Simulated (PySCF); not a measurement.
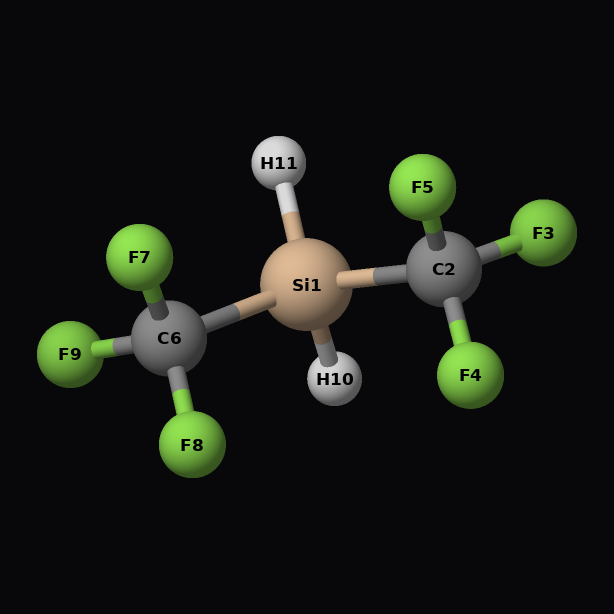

The computed structure is the end point of a PBE0-D3(BJ)/def2-SVP optimisation. No frequency run is at hand to confirm it as a minimum. Properties computed with B3LYP/pcJ-1 indirect spin-spin coupling, non-relativistic, gas phase (PySCF 2.14.0). Isotopes: 13C, 19F, 1H, 29Si.

Give the spin–spin coupling constants of these pairs, with the number of bonds between them: Si1/C2, Si1/C6, C2/F3, Si1/F9, Si1/F4, F3/F5, F3/F4, F8/F9, C2/F9, C2/F8, F3/H10, F4/H10, F5/C6, F8/H11.

```tsv
pair	bonds apart	J (Hz)
Si1, C2	1	−110.2
Si1, C6	1	−110.2
C2, F3	1	−381.1
Si1, F9	2	−62.8
Si1, F4	2	−57.9
F3, F5	2	99.6
F3, F4	2	99.3
F8, F9	2	100.0
C2, F9	3	15.1
C2, F8	3	−1.9
F3, H10	3	−2.4
F4, H10	3	−2.2
F5, C6	3	−1.8
F8, H11	3	24.2
```

Density functionals are unreliable for couplings to fluorine, so those rows may be far off.

Cost: the B3LYP/pcJ-1 indirect spin-spin coupling run behind this (11 atoms in its input) needed 99 s on one thread of Arm Neoverse V2, with a peak memory of 1 GiB. The host was shared, so the time is rough.
